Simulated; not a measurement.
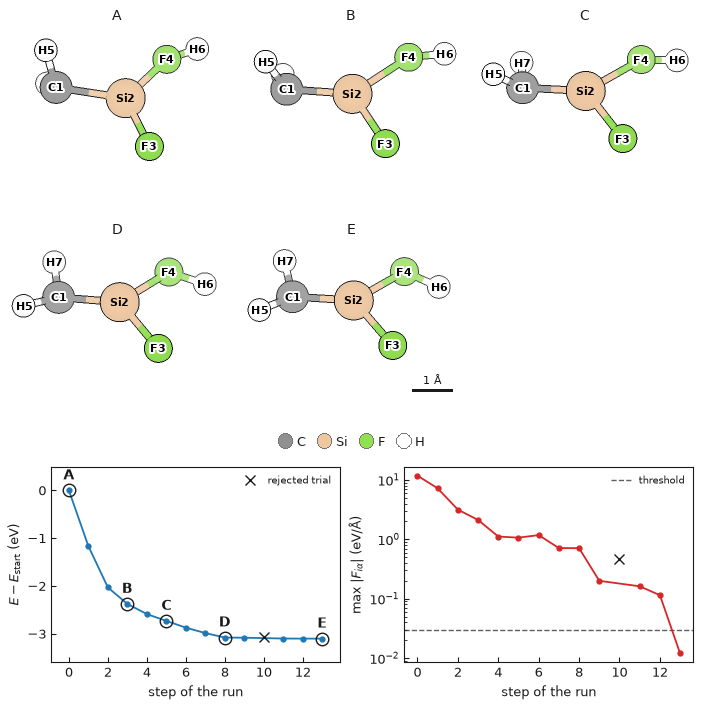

Frames of a relaxation of CH$_{3}$F$_{2}$Si (charge +1), marked on the history of the run. Style: ball-and-stick. Shown at a tilt.



Level of theory: RKS PBE-D4/def2-SVP.

The input:
```yaml
crystal:
  periodic: [false, false, false]
  atoms:
    - {symbol: C, position_ang: [-0.322174, 0.767321, -0.202880]}
    - {symbol: Si, position_ang: [0.368667, -0.833909, 0.237583]}
    - {symbol: F, position_ang: [1.535929, -1.016501, 1.216606]}
    - {symbol: F, position_ang: [-0.164831, -2.151071, -0.341592]}
    - {symbol: H, position_ang: [-0.228410, 0.901770, -1.287455]}
    - {symbol: H, position_ang: [-0.418550, -3.024962, -0.335216]}
    - {symbol: H, position_ang: [-1.390116, 0.769039, 0.046601]}
basis:
  gaussian: {orbitals: def2-SVP}
total_charge: 1
hamiltonian: {xc: pbe, dispersion: d4}
relax: {f_tol: 0.03, max_steps: 250}
```

Run as
```bash
dft run in.yaml --threads 2 --pin off --events-out ev --progress --plain --max-ram 4352MiB
```

Describe the path.

Answer. The atom that moves furthest after the best rigid fit is H5 (1.28 Å). Largest moves by element: H 1.28 Å, F 0.48 Å, Si 0.47 Å, C 0.26 Å. Some distances before and after: Si2–F4 1.535 → 1.928 Å, C1–Si2 1.799 → 1.727 Å, Si2–F3 1.534 → 1.603 Å, F4–H6 0.910 → 0.962 Å. Bond angles that change, for instance: Si2–F4–H6 156.7° → 121.9°, F3–Si2–F4 113.8° → 93.9°, C1–Si2–F4 122.6° → 108.0°. Over 12 accepted moves (13 points after the start) the energy falls by 3.100 eV. Largest force component: 12 eV/Å at the start, 0.012 eV/Å at the end. The line search rejected the trial step at point 10 of the run, counted from 0. From step 0 to 3: H5 moves most (0.50 Å), energy −2.374 eV. From step 3 to 5: H5 moves most (0.36 Å), energy −0.356 eV. From step 5 to 8: H5 moves most (0.46 Å), energy −0.347 eV. From step 8 to 13: H7 moves most (0.11 Å), energy −0.023 eV.

```json
{"step": "0", "E − E(0), eV": "0.0000", "largest force component, eV/Å": "11.8286", "note": ""}
{"step": "1", "E − E(0), eV": "-1.1665", "largest force component, eV/Å": "7.2357", "note": ""}
{"step": "2", "E − E(0), eV": "-2.0296", "largest force component, eV/Å": "3.1704", "note": ""}
{"step": "3", "E − E(0), eV": "-2.3738", "largest force component, eV/Å": "2.1233", "note": ""}
{"step": "4", "E − E(0), eV": "-2.5867", "largest force component, eV/Å": "1.1154", "note": ""}
{"step": "5", "E − E(0), eV": "-2.7296", "largest force component, eV/Å": "1.0677", "note": ""}
{"step": "6", "E − E(0), eV": "-2.8702", "largest force component, eV/Å": "1.1797", "note": ""}
{"step": "7", "E − E(0), eV": "-2.9838", "largest force component, eV/Å": "0.7133", "note": ""}
{"step": "8", "E − E(0), eV": "-3.0769", "largest force component, eV/Å": "0.7107", "note": ""}
{"step": "9", "E − E(0), eV": "-3.0803", "largest force component, eV/Å": "0.2003", "note": ""}
{"step": "10", "E − E(0), eV": "-3.0704", "largest force component, eV/Å": "0.4703", "note": "rejected"}
{"step": "11", "E − E(0), eV": "-3.0978", "largest force component, eV/Å": "0.1620", "note": ""}
{"step": "12", "E − E(0), eV": "-3.0991", "largest force component, eV/Å": "0.1149", "note": ""}
{"step": "13", "E − E(0), eV": "-3.0995", "largest force component, eV/Å": "0.0120", "note": ""}
```

Timing: the run behind this (7 atoms in its input) took 20 s of wall time on 2 threads of Intel Xeon Platinum 8259CL. The host was shared, and the program was a development build.
